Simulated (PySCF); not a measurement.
Geometry relaxation of C₃H₇ClGe

- system: C₃H₇ClGe
- method: PBE0-D3(BJ)/def2-SVP geometry optimisation, gas phase (PySCF 2.14.0)

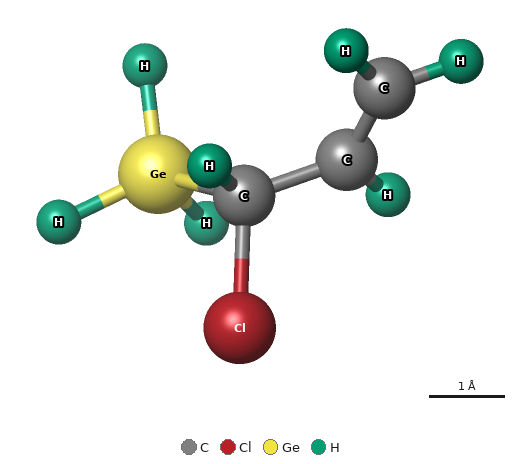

**Figure 1.** The starting structure (ball-and-stick view, seen at a tilt). Sticks mark near contacts. Bond lengths as drawn: C–C 1.30 to 1.47 Å, C–Cl 1.77 Å, C–Ge 2.00 Å, C–H 1.06 to 1.10 Å and Ge–H 1.49 to 1.50 Å.

## Summary

| quantity | value |
| --- | --- |
| outcome | converged |
| total energy | −2654.654805 hartree |
| dipole moment | 1.65 D |
| point group | C1 |
| hardware | 1 CPU thread, shared host |
| wall time | 47 s |
| peak memory | 0.55 GiB |

## Input
```
{"job": {"xc": "PBE0", "basis": "def2-SVP", "d3": "d3bj", "grid": 1, "shake": 0.01, "kind": "geom"}, "charge": 0, "multiplicity": 1}
C     -1.229020     0.928700    -1.453490
C     -1.014680     0.365300    -0.298950
C     -0.036510    -0.711350    -0.114050
Cl    -0.744440    -2.102940     0.729300
Ge     1.460260    -0.223300     1.118000
H     -0.745420     0.658060    -2.361810
H     -1.949620     1.755660    -1.551980
H     -1.520320     0.682730     0.592440
H      0.342330    -1.078840    -1.043820
H      2.277550     0.907830     0.583410
H      2.321460    -1.413090     1.353950
H      0.878090     0.202970     2.437970
```

The first line tells a small driver script what to run in PySCF; the rest is the geometry in Å.

Launched with:
```bash
OMP_NUM_THREADS=1 python <driver script> task.json out
```

## Log
```
step   0  E = -2654.64721393  max force = 0.036266
step   1  E = -2654.65436132  max force = 0.005876
step   2  E = -2654.65472628  max force = 0.002397
step   3  E = -2654.65466858  max force = 0.002718
step   4  E = -2654.65480057  max force = 0.000375
step   5  E = -2654.65480484  max force = 0.000375
optimisation converged
```

## Trajectory as extended XYZ (Å, eV, eV/Å), 6 frames, from step=0 to step=5
```
12
Properties=species:S:1:pos:R:3:forces:R:3 step=0 energy=-72236.63008
C    -1.2290    0.9287   -1.4535   -1.4185   1.8649  -0.9853
C    -1.0147    0.3653   -0.2989    0.6255  -0.9571   0.8913
C    -0.0365   -0.7114   -0.1140    0.6935   0.3131   1.2528
Cl   -0.7444   -2.1029    0.7293   -0.6068  -0.7664   0.2725
Ge    1.4603   -0.2233    1.1180   -0.6314   0.1171  -0.4042
H    -0.7454    0.6581   -2.3618    0.6336  -0.5068  -0.8767
H    -1.9496    1.7557   -1.5520    0.1664  -0.1478   0.0824
H    -1.5203    0.6827    0.5924   -0.5095   0.3137   0.6395
H     0.3423   -1.0788   -1.0438    0.4338  -0.2808  -0.9663
H     2.2776    0.9078    0.5834    0.4824   0.6795  -0.4228
H     2.3215   -1.4131    1.3539    0.5169  -0.8018   0.0250
H     0.8781    0.2030    2.4380   -0.3860   0.1723   0.4918
12
Properties=species:S:1:pos:R:3:forces:R:3 step=1 energy=-72236.82458
C    -2.5499   -1.6659   -1.6631    0.1731  -0.1353  -0.0351
C    -2.3208   -2.2680   -0.4925   -0.1480   0.0856   0.0410
C    -1.3387   -3.3591   -0.2786    0.0029  -0.2218  -0.2049
Cl   -2.1449   -4.7986    0.5039    0.2015   0.3022  -0.0964
Ge    0.1638   -2.7922    0.8795    0.1210  -0.0965   0.2066
H    -2.0387   -1.9785   -2.5830   -0.0467   0.0175   0.0956
H    -3.2474   -0.8320   -1.7417   -0.0648   0.0689  -0.0043
H    -2.8582   -1.9288    0.4043    0.0346  -0.0404  -0.0544
H    -0.9310   -3.7201   -1.2409   -0.0981   0.0427   0.1661
H     0.9540   -1.6297    0.2199   -0.1458  -0.1722   0.0341
H     1.0894   -4.0142    1.1054   -0.1040   0.1847  -0.0282
H    -0.4373   -2.3194    2.2229    0.0745  -0.0353  -0.1200
12
Properties=species:S:1:pos:R:3:forces:R:3 step=2 energy=-72236.83451
C    -2.5393   -1.6690   -1.6587   -0.0540   0.0738   0.0225
C    -2.3324   -2.2607   -0.4802    0.0449  -0.0037  -0.1232
C    -1.3427   -3.3489   -0.2828   -0.0234  -0.1025   0.0869
Cl   -2.1276   -4.7825    0.5009    0.0317   0.0329  -0.0015
Ge    0.1598   -2.8006    0.8819    0.0167  -0.0331   0.0467
H    -2.0119   -1.9957   -2.5610   -0.0135   0.0124   0.0059
H    -3.2371   -0.8341   -1.7607    0.0033  -0.0025  -0.0101
H    -2.8748   -1.9260    0.4128    0.0129  -0.0244  -0.0193
H    -0.9446   -3.7037   -1.2453   -0.0205   0.0289   0.0169
H     0.9255   -1.6444    0.2128    0.0032   0.0116  -0.0210
H     1.0893   -4.0066    1.0912   -0.0002   0.0076  -0.0013
H    -0.4239   -2.3341    2.2251   -0.0012  -0.0011  -0.0023
12
Properties=species:S:1:pos:R:3:forces:R:3 step=3 energy=-72236.83294
C    -2.5500   -1.6512   -1.6650    0.0745  -0.0669  -0.0176
C    -2.3178   -2.2703   -0.5054   -0.0755   0.0716   0.1398
C    -1.3325   -3.3604   -0.2843   -0.0246   0.0419  -0.0654
Cl   -2.1222   -4.7754    0.5144   -0.0495  -0.0431   0.0166
Ge    0.1611   -2.8083    0.8918   -0.0366   0.0313  -0.0474
H    -2.0378   -1.9506   -2.5837    0.0217   0.0045  -0.0476
H    -3.2582   -0.8206   -1.7351    0.0278  -0.0420   0.0193
H    -2.8585   -1.9468    0.3909   -0.0377   0.0095   0.0498
H    -0.9294   -3.7270   -1.2372    0.0438  -0.0193  -0.0625
H     0.9282   -1.6678    0.2055    0.0525   0.0651  -0.0279
H     1.0857   -4.0080    1.1233    0.0327  -0.0628   0.0048
H    -0.4283   -2.3201    2.2209   -0.0292   0.0103   0.0381
12
Properties=species:S:1:pos:R:3:forces:R:3 step=4 energy=-72236.83653
C    -2.5397   -1.6586   -1.6608   -0.0037   0.0164   0.0082
C    -2.3270   -2.2665   -0.4916    0.0061   0.0017  -0.0089
C    -1.3406   -3.3572   -0.2822   -0.0076  -0.0193   0.0114
Cl   -2.1283   -4.7810    0.5103    0.0033   0.0111  -0.0036
Ge    0.1603   -2.8049    0.8855    0.0023   0.0076  -0.0050
H    -2.0172   -1.9638   -2.5730    0.0075  -0.0114   0.0078
H    -3.2434   -0.8270   -1.7455   -0.0006   0.0057  -0.0005
H    -2.8725   -1.9403    0.4022   -0.0092  -0.0072  -0.0018
H    -0.9398   -3.7166   -1.2409    0.0010  -0.0001  -0.0064
H     0.9267   -1.6550    0.2039    0.0013  -0.0002  -0.0015
H     1.0883   -4.0091    1.1054    0.0015  -0.0038  -0.0004
H    -0.4265   -2.3264    2.2227   -0.0019  -0.0006   0.0007
12
Properties=species:S:1:pos:R:3:forces:R:3 step=5 energy=-72236.83664
C    -2.5366   -1.6553   -1.6578    0.0193  -0.0068  -0.0007
C    -2.3296   -2.2670   -0.4896   -0.0079   0.0105   0.0040
C    -1.3434   -3.3583   -0.2821   -0.0071  -0.0143   0.0126
Cl   -2.1303   -4.7823    0.5100    0.0056   0.0094  -0.0040
Ge    0.1593   -2.8052    0.8830    0.0041   0.0048  -0.0017
H    -2.0061   -1.9646   -2.5639   -0.0080   0.0130  -0.0111
H    -3.2378   -0.8220   -1.7473    0.0036  -0.0027   0.0020
H    -2.8787   -1.9442    0.4032   -0.0039  -0.0085   0.0005
H    -0.9431   -3.7162   -1.2418   -0.0033  -0.0005  -0.0008
H     0.9243   -1.6549    0.1998   -0.0022  -0.0043   0.0008
H     1.0884   -4.0094    1.1013   -0.0012   0.0007  -0.0002
H    -0.4259   -2.3270    2.2212    0.0009  -0.0012  -0.0014
```

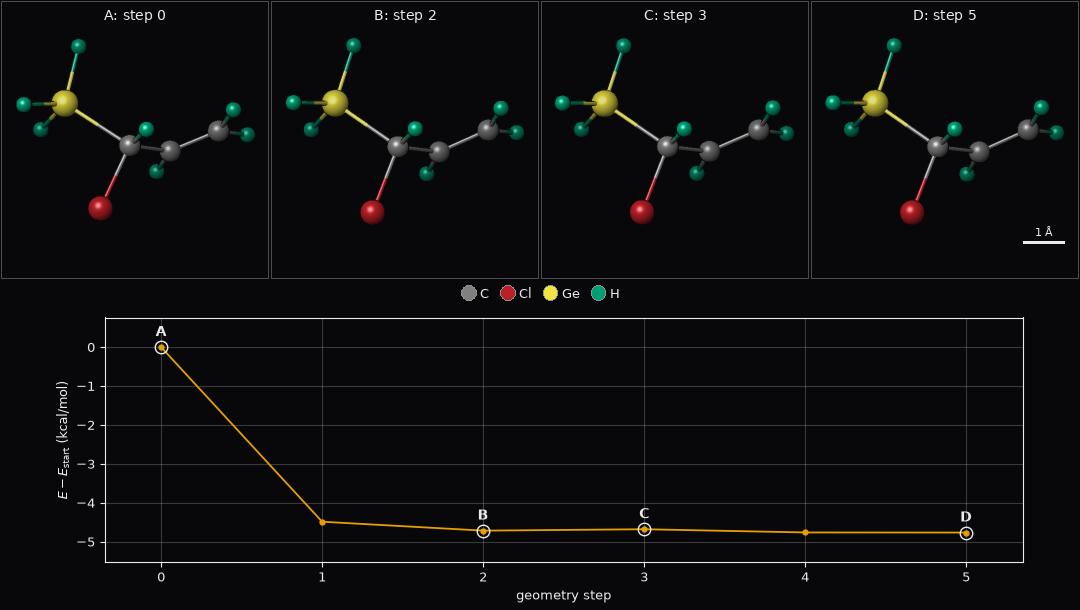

**Figure 2.** Frames of the relaxation (ball-and-stick view, seen at a tilt) above the curves, on which the letters mark them (steps are counted from 0).

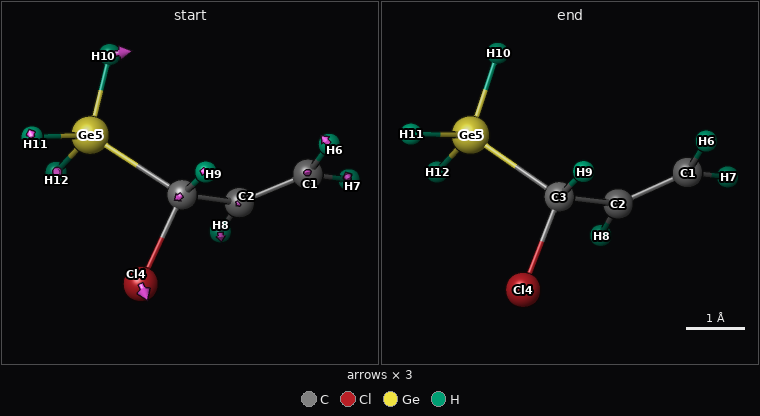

**Figure 3.** Before (left) and after (right) the relaxation, at one scale (ball-and-stick view, seen at a tilt). The pink arrows give the displacements, magnified 3 times. The atom that moves furthest after the best rigid fit is H10 (0.14 Å). By element the largest moves are H 0.14 Å, Cl 0.12 Å, C 0.06 Å, Ge 0.01 Å. Distances before and after: Ge5–H10 1.494 → 1.541 Å, C3–Cl4 1.775 → 1.810 Å, Ge5–H12 1.504 → 1.537 Å, C1–C2 1.302 → 1.335 Å. Among the angles that change: Cl4–C3–Ge5 101.4° → 107.0°, C2–C1–H6 124.9° → 121.3°, C3–Ge5–H10 111.9° → 108.9°. The energy falls by 4.76 kcal/mol in 5 geometry steps. Largest force component: 1.9 eV/Å at the start, 0.019 eV/Å at the end. (Atoms are counted from 1 in the order of the input.)

Hardware: one thread of Arm Neoverse V1. The machine was shared with other jobs.
